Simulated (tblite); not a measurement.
# Run report: C5H7NSSi, geometry relaxation

C5H7NSSi, computed with GFN2-xTB geometry optimisation, gas phase (tblite 0.8.0).

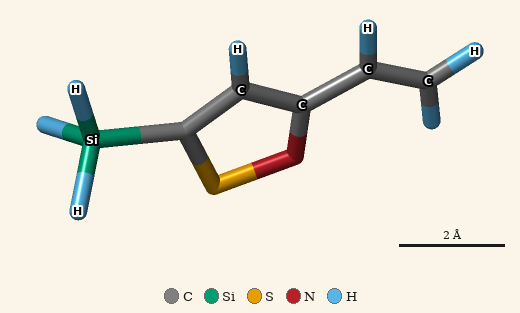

*The starting structure (stick view, seen at a tilt).*

Bond lengths as drawn: C–C 1.33 to 1.45 Å, C–H 1.08 to 1.09 Å, C–N 1.33 Å, C–S 1.72 Å, C–Si 1.84 Å, H–Si 1.48 to 1.49 Å and N–S 1.65 Å.

Input file:
```
{"job": {"xc": "GFN2-xTB", "basis": "xTB", "kind": "relax"}, "charge": 0, "multiplicity": 1}
C     -3.361300    -0.054400    -0.446600
C     -2.238000     0.396000     0.101000
C     -0.904700    -0.100000    -0.183300
C      0.254100     0.443500     0.449200
C      1.409200    -0.189100     0.020200
Si     3.204300    -0.039300     0.370700
S      0.949900    -1.359100    -1.153200
N     -0.667400    -1.061900    -1.066000
H     -4.324300     0.366600    -0.165600
H     -3.369300    -0.844300    -1.185600
H     -2.313100     1.184100     0.847100
H      0.240100     1.222200     1.200900
H      3.737500    -1.318100     0.913400
H      3.423900     1.018900     1.392400
H      3.954800     0.342900    -0.851800
```

The first line tells a small driver script what to run in tblite; the rest is the geometry in Å.

Launch command:
```bash
OMP_NUM_THREADS=1 python <driver script> task.json out
```

Output:
```
step      E/eV     max force
  0    -602.05058    1.617
  1    -602.10853    0.654
  2    -602.12403    0.278
  3    -602.13019    0.231
  4    -602.13461    0.187
  5    -602.13815    0.179
  6    -602.14044    0.141
  7    -602.14252    0.134
  8    -602.14462    0.137
  9    -602.14669    0.127
 10    -602.14835    0.122
 11    -602.15000    0.102
 12    -602.15159    0.103
 13    -602.15285    0.076
 14    -602.15376    0.080
 15    -602.15457    0.093
 16    -602.15543    0.091
 17    -602.15616    0.079
 18    -602.15664    0.057
 19    -602.15696    0.047
 20    -602.15721    0.045
 21    -602.15738    0.028
 22    -602.15738    0.028
 23    -602.15744    0.026
 24    -602.15754    0.023
 25    -602.15759    0.023
 26    -602.15772    0.029
 27    -602.15781    0.027
 28    -602.15789    0.023
 29    -602.15795    0.019
 30    -602.15799    0.015
 31    -602.15802    0.012
 32    -602.15804    0.012
 33    -602.15807    0.015
 34    -602.15809    0.014
 35    -602.15811    0.012
 36    -602.15813    0.012
 37    -602.15816    0.014
 38    -602.15819    0.018
 39    -602.15822    0.017
 40    -602.15825    0.016
 41    -602.15827    0.014
 42    -602.15830    0.020
 43    -602.15834    0.022
 44    -602.15836    0.015
 45    -602.15838    0.008
 46    -602.15839    0.007
 47    -602.15840    0.006
 48    -602.15840    0.005
 49    -602.15841    0.004
```

Trajectory as extended XYZ (Å, eV, eV/Å), 12 frames, from step=0 to step=49:
```
15
Properties=species:S:1:pos:R:3:forces:R:3 step=0 energy=-602.05058
C    -3.3613   -0.0544   -0.4466   -0.2960  -0.0370  -0.0860
C    -2.2380    0.3960    0.1010   -0.2320  -0.0320   0.1200
C    -0.9047   -0.1000   -0.1833    0.2760   0.1150  -0.0930
C     0.2541    0.4435    0.4492    0.4980  -0.4410  -0.0970
C     1.4092   -0.1891    0.0202   -1.4740   0.2840  -0.0590
Si    3.2043   -0.0393    0.3707    1.4610   0.3650   0.5900
S     0.9499   -1.3591   -1.1532   -0.7430  -0.2430  -0.2580
N    -0.6674   -1.0619   -1.0660    0.5900   0.3950   0.4610
H    -4.3243    0.3666   -0.1656    0.2970  -0.1570  -0.1250
H    -3.3693   -0.8443   -1.1856    0.0740   0.1380   0.1310
H    -2.3131    1.1841    0.8471    0.2480  -0.0980  -0.1180
H     0.2401    1.2222    1.2009   -0.0330  -0.1720  -0.2140
H     3.7375   -1.3181    0.9134   -0.2290   0.2910  -0.2150
H     3.4239    1.0189    1.3924   -0.1660  -0.2560  -0.2610
H     3.9548    0.3429   -0.8518   -0.2710  -0.1520   0.2250
15
Properties=species:S:1:pos:R:3:forces:R:3 step=4 energy=-602.13461
C    -3.3646   -0.0564   -0.4492   -0.0100  -0.0200  -0.0090
C    -2.2443    0.3897    0.1044    0.0630   0.0530   0.0540
C    -0.9027   -0.0846   -0.1798    0.0760  -0.0270   0.0290
C     0.2621    0.4311    0.4527    0.1860  -0.0230  -0.0050
C     1.4028   -0.1878    0.0118   -0.0780  -0.0600  -0.0740
Si    3.2393   -0.0250    0.3909   -0.1280   0.0240  -0.0100
S     0.9200   -1.3716   -1.1643   -0.0320   0.0190   0.0250
N    -0.6614   -1.0449   -1.0499   -0.1400   0.0010  -0.0450
H    -4.3179    0.3602   -0.1716   -0.0230  -0.0290  -0.0310
H    -3.3636   -0.8412   -1.1829    0.0550  -0.0400  -0.0400
H    -2.2953    1.1798    0.8418    0.0710   0.0360   0.0350
H     0.2394    1.2140    1.1900    0.0480  -0.0070  -0.0070
H     3.7255   -1.3061    0.9019   -0.0240  -0.0340  -0.0170
H     3.4157    1.0166    1.3894   -0.0330   0.1300   0.1210
H     3.9404    0.3341   -0.8424   -0.0290  -0.0220  -0.0260
15
Properties=species:S:1:pos:R:3:forces:R:3 step=8 energy=-602.14462
C    -3.3562   -0.0584   -0.4481    0.0280   0.0100   0.0080
C    -2.2386    0.3940    0.1116    0.0070   0.0410   0.0290
C    -0.8969   -0.0816   -0.1718   -0.0880  -0.0040  -0.0270
C     0.2773    0.4256    0.4519   -0.1320   0.0000  -0.0360
C     1.4027   -0.2015   -0.0040    0.0300  -0.0030   0.0300
Si    3.2286   -0.0135    0.3995    0.0150   0.0000   0.0110
S     0.9010   -1.3798   -1.1720    0.0090  -0.0490  -0.0730
N    -0.6788   -1.0384   -1.0504    0.0480  -0.0220   0.0160
H    -4.3180    0.3510   -0.1807    0.0620  -0.0330  -0.0240
H    -3.3484   -0.8446   -1.1861    0.0830   0.0490   0.0620
H    -2.2769    1.1867    0.8482   -0.0330   0.0090   0.0140
H     0.2536    1.2106    1.1865    0.1020  -0.0130   0.0050
H     3.7148   -1.3056    0.8942   -0.0310   0.0450   0.0090
H     3.4030    1.0362    1.4069   -0.0740  -0.0480  -0.0530
H     3.9283    0.3272   -0.8428   -0.0270   0.0180   0.0300
15
Properties=species:S:1:pos:R:3:forces:R:3 step=13 energy=-602.15285
C    -3.3402   -0.0543   -0.4428   -0.0220   0.0000  -0.0050
C    -2.2332    0.4077    0.1247    0.0140  -0.0050  -0.0100
C    -0.9020   -0.0811   -0.1730    0.0630   0.0060   0.0300
C     0.2769    0.4177    0.4423    0.0680   0.0080   0.0210
C     1.3976   -0.2167   -0.0150   -0.0290  -0.0270  -0.0560
Si    3.2137   -0.0074    0.4032   -0.0090  -0.0330  -0.0340
S     0.8880   -1.3892   -1.1874   -0.0260   0.0030   0.0240
N    -0.6903   -1.0421   -1.0503    0.0020   0.0260   0.0020
H    -4.3095    0.3373   -0.1932   -0.0540   0.0270   0.0200
H    -3.3026   -0.8401   -1.1757    0.0420  -0.0310  -0.0220
H    -2.2714    1.1992    0.8615   -0.0090   0.0070   0.0090
H     0.2949    1.1992    1.1805   -0.0400   0.0040   0.0010
H     3.6977   -1.2951    0.8951    0.0260  -0.0380   0.0610
H     3.3649    1.0422    1.4089   -0.0540  -0.0020  -0.0110
H     3.9110    0.3305   -0.8358    0.0320   0.0540  -0.0310
15
Properties=species:S:1:pos:R:3:forces:R:3 step=17 energy=-602.15616
C    -3.3367   -0.0522   -0.4415    0.0330  -0.0090   0.0040
C    -2.2310    0.4127    0.1290   -0.0050   0.0120   0.0130
C    -0.8980   -0.0769   -0.1683   -0.0460   0.0010   0.0040
C     0.2858    0.4147    0.4414   -0.0310   0.0070  -0.0120
C     1.3976   -0.2259   -0.0273    0.0310   0.0100   0.0240
Si    3.2097   -0.0144    0.3963    0.0470  -0.0090   0.0000
S     0.8783   -1.3952   -1.1919   -0.0240  -0.0280  -0.0300
N    -0.6959   -1.0378   -1.0482   -0.0310   0.0030  -0.0040
H    -4.3121    0.3357   -0.1953    0.0630  -0.0370  -0.0290
H    -3.2747   -0.8411   -1.1724   -0.0530   0.0250   0.0120
H    -2.2726    1.2037    0.8667    0.0050   0.0020   0.0000
H     0.3046    1.1957    1.1789    0.0010   0.0160   0.0170
H     3.6960   -1.2957    0.9098    0.0200   0.0050   0.0090
H     3.3338    1.0396    1.4025   -0.0340  -0.0090  -0.0130
H     3.9108    0.3451   -0.8368    0.0240   0.0090   0.0040
15
Properties=species:S:1:pos:R:3:forces:R:3 step=22 energy=-602.15738
C    -3.3310   -0.0526   -0.4404   -0.0060  -0.0010  -0.0010
C    -2.2295    0.4163    0.1329    0.0040  -0.0020   0.0020
C    -0.8991   -0.0753   -0.1661    0.0180   0.0070  -0.0020
C     0.2877    0.4141    0.4398    0.0120  -0.0050   0.0020
C     1.3985   -0.2295   -0.0303   -0.0170  -0.0120  -0.0080
Si    3.2129   -0.0183    0.3931   -0.0240   0.0010  -0.0040
S     0.8700   -1.3987   -1.1956   -0.0010   0.0170   0.0110
N    -0.7029   -1.0357   -1.0477    0.0050  -0.0010   0.0070
H    -4.3068    0.3306   -0.1998   -0.0200   0.0110   0.0080
H    -3.2711   -0.8398   -1.1711   -0.0090  -0.0140  -0.0150
H    -2.2723    1.2071    0.8700    0.0000   0.0090   0.0070
H     0.3087    1.1951    1.1791    0.0050  -0.0120  -0.0130
H     3.6994   -1.2954    0.9170    0.0230   0.0100  -0.0090
H     3.3157    1.0380    1.3986   -0.0110   0.0020   0.0000
H     3.9153    0.3520   -0.8364    0.0220  -0.0100   0.0140
15
Properties=species:S:1:pos:R:3:forces:R:3 step=26 energy=-602.15772
C    -3.3322   -0.0527   -0.4406    0.0000   0.0040   0.0030
C    -2.2302    0.4161    0.1331   -0.0040   0.0000  -0.0060
C    -0.8987   -0.0741   -0.1661   -0.0140  -0.0110   0.0020
C     0.2883    0.4133    0.4398   -0.0120   0.0050  -0.0020
C     1.3977   -0.2313   -0.0310    0.0090   0.0050   0.0020
Si    3.2101   -0.0180    0.3928    0.0280   0.0020   0.0060
S     0.8699   -1.3981   -1.1960   -0.0100  -0.0170  -0.0120
N    -0.7026   -1.0356   -1.0466   -0.0120  -0.0030  -0.0140
H    -4.3085    0.3318   -0.1988    0.0130  -0.0060  -0.0020
H    -3.2737   -0.8406   -1.1724   -0.0080   0.0170   0.0140
H    -2.2725    1.2077    0.8703   -0.0050  -0.0080  -0.0080
H     0.3104    1.1941    1.1779    0.0070   0.0100   0.0110
H     3.7046   -1.2926    0.9148    0.0120   0.0010   0.0000
H     3.3126    1.0382    1.3983   -0.0150   0.0040   0.0010
H     3.9203    0.3495   -0.8328    0.0110  -0.0010   0.0030
15
Properties=species:S:1:pos:R:3:forces:R:3 step=31 energy=-602.15802
C    -3.3338   -0.0517   -0.4400   -0.0060  -0.0010  -0.0020
C    -2.2309    0.4159    0.1324    0.0010   0.0020   0.0060
C    -0.8997   -0.0753   -0.1661    0.0020   0.0060  -0.0030
C     0.2882    0.4127    0.4391    0.0060  -0.0080  -0.0040
C     1.3978   -0.2326   -0.0320    0.0030  -0.0030  -0.0060
Si    3.2117   -0.0175    0.3934   -0.0030  -0.0030  -0.0030
S     0.8674   -1.3997   -1.1974    0.0050  -0.0020   0.0000
N    -0.7048   -1.0360   -1.0479    0.0060   0.0030   0.0060
H    -4.3091    0.3330   -0.1973   -0.0010   0.0060   0.0050
H    -3.2784   -0.8389   -1.1719    0.0000  -0.0020  -0.0010
H    -2.2738    1.2070    0.8695    0.0020   0.0020   0.0030
H     0.3134    1.1939    1.1778   -0.0060  -0.0080  -0.0070
H     3.7137   -1.2899    0.9133    0.0000  -0.0020   0.0100
H     3.3050    1.0399    1.3988   -0.0090   0.0000  -0.0010
H     3.9289    0.3473   -0.8288    0.0000   0.0090  -0.0020
15
Properties=species:S:1:pos:R:3:forces:R:3 step=35 energy=-602.15811
C    -3.3346   -0.0510   -0.4396    0.0030   0.0010   0.0030
C    -2.2311    0.4158    0.1327    0.0080   0.0010  -0.0020
C    -0.8995   -0.0750   -0.1666    0.0000  -0.0070  -0.0020
C     0.2893    0.4112    0.4379   -0.0020   0.0050  -0.0010
C     1.3989   -0.2337   -0.0338   -0.0010  -0.0040   0.0020
Si    3.2125   -0.0181    0.3931   -0.0010   0.0010   0.0000
S     0.8673   -1.4010   -1.1979   -0.0010  -0.0030  -0.0060
N    -0.7047   -1.0361   -1.0480   -0.0020  -0.0070  -0.0060
H    -4.3095    0.3348   -0.1957    0.0060   0.0000   0.0000
H    -3.2799   -0.8384   -1.1716   -0.0020   0.0050   0.0040
H    -2.2739    1.2072    0.8699    0.0050  -0.0020   0.0000
H     0.3129    1.1921    1.1764    0.0050   0.0040   0.0040
H     3.7162   -1.2896    0.9156   -0.0060   0.0100   0.0020
H     3.2999    1.0404    1.3985   -0.0050  -0.0060  -0.0060
H     3.9315    0.3493   -0.8281   -0.0060   0.0030   0.0080
15
Properties=species:S:1:pos:R:3:forces:R:3 step=40 energy=-602.15825
C    -3.3341   -0.0491   -0.4375   -0.0020   0.0000  -0.0040
C    -2.2287    0.4159    0.1325   -0.0050  -0.0030   0.0020
C    -0.8984   -0.0773   -0.1686   -0.0050   0.0030   0.0000
C     0.2905    0.4095    0.4352   -0.0040  -0.0090   0.0010
C     1.3993   -0.2371   -0.0364   -0.0030   0.0000  -0.0050
Si    3.2116   -0.0186    0.3925   -0.0050   0.0060   0.0050
S     0.8669   -1.4038   -1.2008   -0.0020  -0.0030  -0.0010
N    -0.7051   -1.0389   -1.0499    0.0010   0.0040   0.0020
H    -4.3079    0.3384   -0.1923    0.0030   0.0030   0.0040
H    -3.2829   -0.8360   -1.1700    0.0020  -0.0010  -0.0010
H    -2.2709    1.2066    0.8704    0.0150  -0.0020  -0.0020
H     0.3143    1.1898    1.1746    0.0060  -0.0040  -0.0070
H     3.7179   -1.2857    0.9207   -0.0010  -0.0040  -0.0010
H     3.2898    1.0400    1.3970    0.0010   0.0120   0.0110
H     3.9333    0.3544   -0.8245   -0.0010  -0.0010  -0.0050
15
Properties=species:S:1:pos:R:3:forces:R:3 step=44 energy=-602.15836
C    -3.3339   -0.0473   -0.4363   -0.0030   0.0010   0.0020
C    -2.2270    0.4150    0.1325   -0.0010   0.0020   0.0000
C    -0.8984   -0.0794   -0.1704    0.0010  -0.0050  -0.0010
C     0.2907    0.4060    0.4331    0.0060   0.0000  -0.0030
C     1.3988   -0.2404   -0.0397    0.0110  -0.0030   0.0000
Si    3.2093   -0.0171    0.3935    0.0120   0.0060   0.0070
S     0.8659   -1.4068   -1.2036    0.0000  -0.0040  -0.0030
N    -0.7059   -1.0408   -1.0519   -0.0010  -0.0030  -0.0050
H    -4.3059    0.3423   -0.1882   -0.0060   0.0010   0.0000
H    -3.2851   -0.8342   -1.1690   -0.0010   0.0010   0.0000
H    -2.2639    1.2056    0.8705   -0.0020   0.0030   0.0030
H     0.3176    1.1870    1.1715   -0.0030   0.0000   0.0000
H     3.7182   -1.2828    0.9245   -0.0050   0.0060  -0.0070
H     3.2815    1.0427    1.3986    0.0010   0.0000  -0.0010
H     3.9337    0.3582   -0.8219   -0.0070  -0.0050   0.0060
15
Properties=species:S:1:pos:R:3:forces:R:3 step=49 energy=-602.15841
C    -3.3343   -0.0463   -0.4353    0.0000   0.0010   0.0000
C    -2.2262    0.4149    0.1325   -0.0010  -0.0010   0.0000
C    -0.8979   -0.0808   -0.1713   -0.0020   0.0020  -0.0020
C     0.2918    0.4045    0.4316   -0.0040  -0.0010   0.0000
C     1.3998   -0.2421   -0.0411   -0.0020   0.0000   0.0000
Si    3.2093   -0.0157    0.3948   -0.0020   0.0000   0.0000
S     0.8659   -1.4084   -1.2050    0.0030  -0.0010  -0.0010
N    -0.7060   -1.0421   -1.0531    0.0040   0.0000   0.0020
H    -4.3062    0.3439   -0.1868    0.0030   0.0000   0.0000
H    -3.2865   -0.8331   -1.1684   -0.0020   0.0020   0.0020
H    -2.2619    1.2056    0.8708   -0.0010  -0.0010  -0.0010
H     0.3182    1.1855    1.1700   -0.0010  -0.0010  -0.0010
H     3.7178   -1.2812    0.9250    0.0010  -0.0020   0.0000
H     3.2786    1.0442    1.3997    0.0020   0.0020   0.0010
H     3.9332    0.3590   -0.8204    0.0010   0.0000  -0.0010
```

Key numbers:

| quantity | value |
| --- | --- |
| outcome | converged |
| total energy | −602.1584 eV |
| hardware | 1 CPU thread, shared host |
| peak memory | 1 GiB |

Run time: the GFN2-xTB geometry optimisation behind this (15 atoms in its input) took 0.34 s (wall time) on one thread of Arm Neoverse V1. The machine was shared with other jobs, which can slow a run.
